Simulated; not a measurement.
# C₂H₃FN₂Te: geometry optimisation

The task: find the minimum of C₂H₃FN₂Te nearest to the start.

Computed with an electronic-structure code. Level: RKS PBE0-D4/def2-SVP.

## Step 1: Where the work starts

9 atoms, charge 0, spin multiplicity 1.

Atoms are counted from 1 here; the program's logs count them from 0.

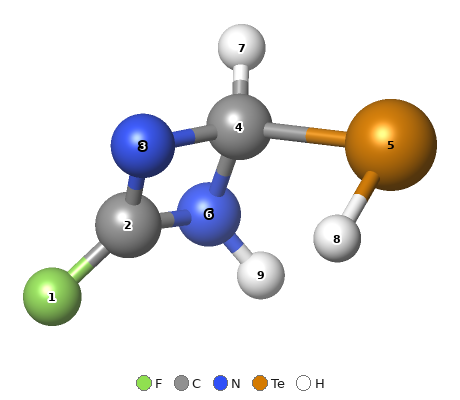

The starting geometry (fluorine green, carbon grey, nitrogen blue, tellurium orange, hydrogen white); atoms are numbered from 1 in the order of the file.

Geometry (Å):

```csv
atom,x (Å),y (Å),z (Å)
F1,0.5704,-0.9876,2.2593
C2,0.5321,-0.3899,1.0880
N3,1.1557,-0.6767,-0.0130
C4,0.4154,0.4869,-0.5514
Te5,-1.0247,0.0349,-2.1415
N6,-0.1468,0.7898,0.8044
H7,1.0657,1.2985,-0.9373
H8,-1.3159,-1.4770,-1.4673
H9,-1.1634,0.8748,0.9415
```

## Step 2: Relaxation

Contents of input.yaml:

```yaml
crystal:
  periodic: [false, false, false]
  atoms:
    - { symbol: F, position_ang: [0.570396, -0.987599, 2.259307] }
    - { symbol: C, position_ang: [0.532055, -0.389885, 1.088016] }
    - { symbol: "N", position_ang: [1.15573, -0.676731, -0.012964] }
    - { symbol: C, position_ang: [0.415424, 0.486899, -0.551355] }
    - { symbol: Te, position_ang: [-1.024653, 0.034892, -2.141513] }
    - { symbol: "N", position_ang: [-0.146764, 0.789771, 0.804438] }
    - { symbol: H, position_ang: [1.065665, 1.29845, -0.937256] }
    - { symbol: H, position_ang: [-1.315935, -1.476967, -1.467265] }
    - { symbol: H, position_ang: [-1.163418, 0.874771, 0.941492] }
basis:
  gaussian: { orbitals: def2-SVP }
hamiltonian:
  xc: pbe0
  dispersion: d4
output:
  forces: true
relax:
  f_tol: 0.003
  max_steps: 120
```

Command:

```
> dft run input.yaml --threads 1 --pin off --max-ram 2560MiB --backend cpu --events-out ev --progress --plain --runs-dir out
```

Log, cut to the lines that bear on the results:

```text
Warning: RAYON_NUM_THREADS=1 ignored (pool sized by the plan → 1); use --threads N
[...]
Functional definition: PBE0
[...]
1345 factors; integrals over basis functions are off by at most 5.1e-4 eV
[...]
mean field -15096.79779655 eV, -554.7970860463 hartree, gradient 2.1e-5 eV, S^2 0.000000; 0 other end points of the search recorded, 0 dependent functions left out
[...]
reference -15096.79781830 eV, -554.7970868454 hartree; 31, 31 occupied and 80, 80 virtual orbitals, 1345 factors
relax step   1: F+E_penalty+E_count = -15097.00693804 eV  Δ(F+E_penalty+E_count) = +0.000e0 eV  max|allowed force component| = 8.695e-1 eV/Å  Δτ_max = 0.0000 Å  (29 SCF iters, accepted)
[...]
relax step   3: F+E_penalty+E_count = -15097.04408079 eV  Δ(F+E_penalty+E_count) = -5.593e-3 eV  max|allowed force component| = 1.533e-1 eV/Å  Δτ_max = 0.0247 Å  (33 SCF iters, accepted)
[...]
relax step   5: F+E_penalty+E_count = -15097.04639395 eV  Δ(F+E_penalty+E_count) = -1.679e-4 eV  max|allowed force component| = 4.559e-2 eV/Å  Δτ_max = 0.0031 Å  (26 SCF iters, accepted)
[...]
relax step   7: F+E_penalty+E_count = -15097.04662274 eV  Δ(F+E_penalty+E_count) = -1.396e-4 eV  max|allowed force component| = 1.778e-2 eV/Å  Δτ_max = 0.0037 Å  (25 SCF iters, accepted)
[...]
relax step   9: F+E_penalty+E_count = -15097.04665253 eV  Δ(F+E_penalty+E_count) = -5.438e-6 eV  max|allowed force component| = 4.895e-3 eV/Å  Δτ_max = 0.0012 Å  (22 SCF iters, accepted)
[...]
relax step  10: F+E_penalty+E_count = -15097.04665395 eV  Δ(F+E_penalty+E_count) = -1.425e-6 eV  max|allowed force component| = 3.094e-3 eV/Å  Δτ_max = 0.0015 Å  (23 SCF iters, accepted)
[...]
relax step  11: F+E_penalty+E_count = -15097.04665471 eV  Δ(F+E_penalty+E_count) = -7.613e-7 eV  max|allowed force component| = 7.852e-4 eV/Å  Δτ_max = 0.0003 Å  (21 SCF iters, accepted)
1345 factors; integrals over basis functions are off by at most 4.7e-4 eV
mean field -15096.83650571 eV, -554.7985085814 hartree, gradient 2.6e-5 eV, S^2 0.000000; 1 other end points of the search recorded, 0 dependent functions left out
[...]
reference -15096.83652741 eV, -554.7985093789 hartree; 31, 31 occupied and 80, 80 virtual orbitals, 1345 factors
Total energy: -15097.04667641 eV, -554.8062322124 hartree
Atom 0 at     0.566880    -0.974571     2.237330 Å, force    -0.000316     0.000353     0.000114 eV/Å
Atom 1 at     0.530829    -0.386228     1.079895 Å, force    -0.000093    -0.000230    -0.000531 eV/Å
Atom 2 at     1.137708    -0.671040    -0.010835 Å, force    -0.000059     0.000414    -0.000441 eV/Å
Atom 3 at     0.407591     0.484019    -0.549427 Å, force     0.000249    -0.000436     0.000443 eV/Å
Atom 4 at    -1.012127     0.031248    -2.120748 Å, force    -0.000312    -0.000081    -0.000014 eV/Å
Atom 5 at    -0.146635     0.778625     0.794247 Å, force    -0.000194     0.000127     0.000785 eV/Å
Atom 6 at     1.058243     1.287226    -0.926577 Å, force     0.000148     0.000023    -0.000088 eV/Å
Atom 7 at    -1.304799    -1.469920    -1.466232 Å, force     0.000154    -0.000147    -0.000151 eV/Å
Atom 8 at    -1.149190     0.874243     0.945248 Å, force     0.000423    -0.000023    -0.000118 eV/Å
Dipole moment:    -0.461059     0.282129     0.019801 e Å
```

It took 81 s on 1 thread of Intel Xeon 6975P-C (Granite Rapids), shared host; peak memory 0.31 GiB.

Along the way:

```csv
step,energy from step 1 (eV),largest force component (eV/Å)
1,0.0000,0.8695
2,-0.0315,0.2864
3,-0.0371,0.1533
4,-0.0393,0.0865
5,-0.0395,0.0456
6,-0.0395,0.0660
7,-0.0397,0.0178
8,-0.0397,0.0066
9,-0.0397,0.0049
10,-0.0397,0.0031
11,-0.0397,0.0008
```

Close pairs (by a distance rule), those that changed most:

```csv
bond,before (Å),after (Å),change (Å)
C4–Te5,2.192,2.166,-0.027
Te5–H8,1.681,1.664,-0.017
C2–N3,1.297,1.280,-0.017
F1–C2,1.316,1.299,-0.017
C4–N6,1.499,1.483,-0.016
C2–N6,1.390,1.377,-0.013
N3–C4,1.481,1.469,-0.012
N6–H9,1.029,1.018,-0.011
```

## Step 3: Outcome

```
             quantity      value
        energy gained  0.0397 eV
root mean square move    0.017 Å
        dipole moment     2.60 D
```

**Reading.** Bond lengths: F1–C2 1.299 Å, C2–N3 1.280 Å, C2–N6 1.377 Å, N3–C4 1.469 Å, C4–Te5 2.166 Å, C4–N6 1.483 Å, C4–H7 1.100 Å, Te5–H8 1.664 Å, N6–H9 1.018 Å. Angles: F1–C2–N3 130.2°, F1–C2–N6 125.6°, N3–C2–N6 104.2°, C2–N3–C4 84.4°, N3–C4–Te5 115.3°, N3–C4–N6 90.6°, N3–C4–H7 113.9°, Te5–C4–N6 117.0°, Te5–C4–H7 107.0°, N6–C4–H7 112.7°, C4–Te5–H8 91.1°, C2–N6–C4 80.6°, C2–N6–H9 122.2°, C4–N6–H9 121.4°. No frequencies were computed here.
